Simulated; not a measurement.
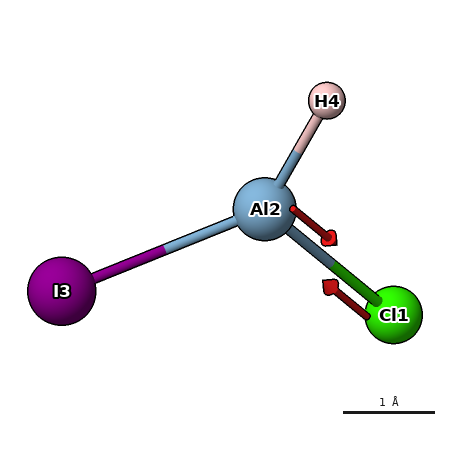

Arrows show the forces on the atoms, 0.3 Å of arrow for 1 eV/Å; forces under a tenth of the largest aren't drawn. Level of theory: PBE0-D4/def2-TZVP.

> Which bond do the forces act along most?

Cl1–Al2, now 2.565 Å: the forces pull its atoms together, so a first step downhill shortens it.

List the force components in the frame of the picture (x right, y up, z towards the viewer), in eV/Å.

```csv
atom,Fx,Fy,Fz
Cl1,−1.67,1.37,2.11
Al2,1.67,−1.37,−2.11
I3,0.00,0.00,0.00
H4,0.00,0.00,0.00
```

Cost: the run behind this (4 atoms in its input) took 6 s on 2 threads (processor not recorded). The program was a development build.
